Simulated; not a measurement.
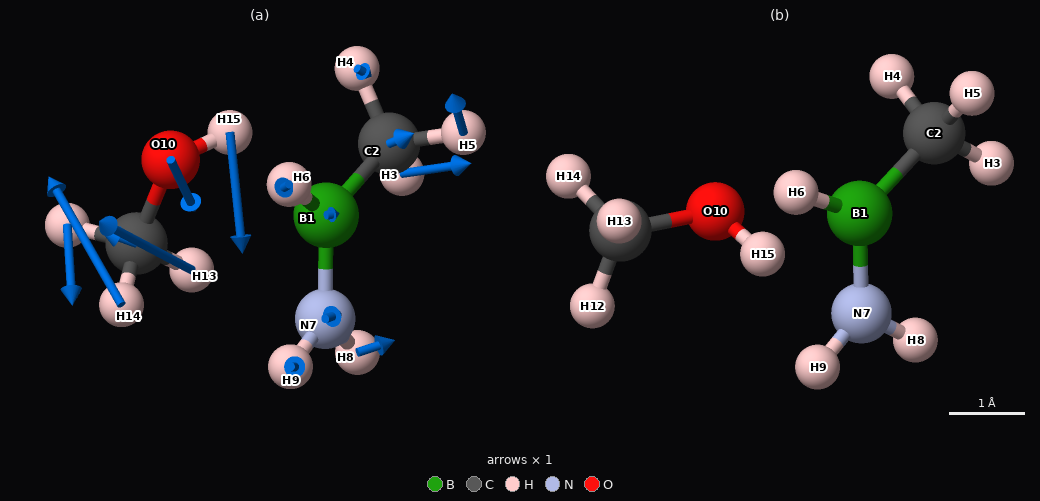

The structure of C2H10BNO before (left) and after (right) a relaxation, at one scale. The blue arrows give the displacements, at their true length.

The picture is a ball-and-stick view, seen at a tilt.

The run was meant to prepare an end point of a later path (reaction) calculation, from a guessed geometry; whether the relaxed structure still is that end point isn't judged here.

These are results of an electronic-structure code, RKS PBE0-D4/6-31G*, not measurements.

Input file:
```yaml
crystal:
  periodic: [false, false, false]
  atoms:
    - { symbol: B, position_ang: [-0.061237, 0.260308, 0.200612] }
    - { symbol: C, position_ang: [-0.163941, 0.21467, 1.790083] }
    - { symbol: H, position_ang: [-1.100698, -0.21281, 2.175095] }
    - { symbol: H, position_ang: [0.682625, -0.302934, 2.258443] }
    - { symbol: H, position_ang: [-0.115726, 1.244014, 2.172566] }
    - { symbol: H, position_ang: [0.992178, 0.435164, -0.349395] }
    - { symbol: "N", position_ang: [-1.216949, 0.304308, -0.589141] }
    - { symbol: H, position_ang: [-2.153308, 0.218578, -0.216983] }
    - { symbol: H, position_ang: [-1.190299, 0.403744, -1.591858] }
    - { symbol: O, position_ang: [0.362897, -2.313603, 0.335016] }
    - { symbol: C, position_ang: [-0.754933, -2.972378, -0.229698] }
    - { symbol: H, position_ang: [-0.582985, -4.056446, -0.272265] }
    - { symbol: H, position_ang: [-1.680388, -2.790825, 0.331762] }
    - { symbol: H, position_ang: [-0.904308, -2.598369, -1.248519] }
    - { symbol: H, position_ang: [0.124271, -2.011121, 1.23758] }
basis:
  gaussian: { orbitals: "6-31G*" }
hamiltonian:
  xc: pbe0
  dispersion: d4
relax:
  f_tol: 0.03
  max_steps: 50
```

Run as
```bash
dft run input.yaml --threads 2 --pin off --max-ram 3072MiB --backend cpu --events-out ev --progress --plain --runs-dir out
```

What changed between the two?

Answer. The relaxation stopped without meeting its thresholds, so the last structure isn't shown to be converged. It used up its limit of 50 steps. H13 moves most after the best rigid fit: 2.43 Å. Largest moves by element: H 2.43 Å, O 1.37 Å, C 0.54 Å, N 0.43 Å, B 0.22 Å. Near-neighbour distances that change, for instance: B1–C2 1.593 → 1.570 Å, O10–H15 0.981 → 0.969 Å, B1–N7 1.400 → 1.407 Å, O10–C11 1.415 → 1.409 Å. Bond angles that change, for instance: B1–C2–H4 112.9° → 109.0°, B1–C2–H5 108.5° → 111.1°, O10–C11–H12 110.6° → 112.7°. Among other motions, groups turn about O10–C11 by about 40°, B1–C2 by about 30°. Over 44 accepted moves (49 points after the start) the energy falls by 0.195 eV. The largest force component goes from 0.8 to 0.099 eV/Å. The line search rejected the trial steps at points 2, 6, 17, 20, 36 of the run, counted from 0. The forces were under the threshold at step 18 (counted from 0), but the run went on from there.

Run time: the PBE0-D4/6-31G* relaxation behind this (15 atoms in its input) lasted 2.2 min of wall time on 2 threads of Arm Neoverse V2, with a peak memory of 0.2 GiB. The host was shared, so the time is rough. The program was a development build.
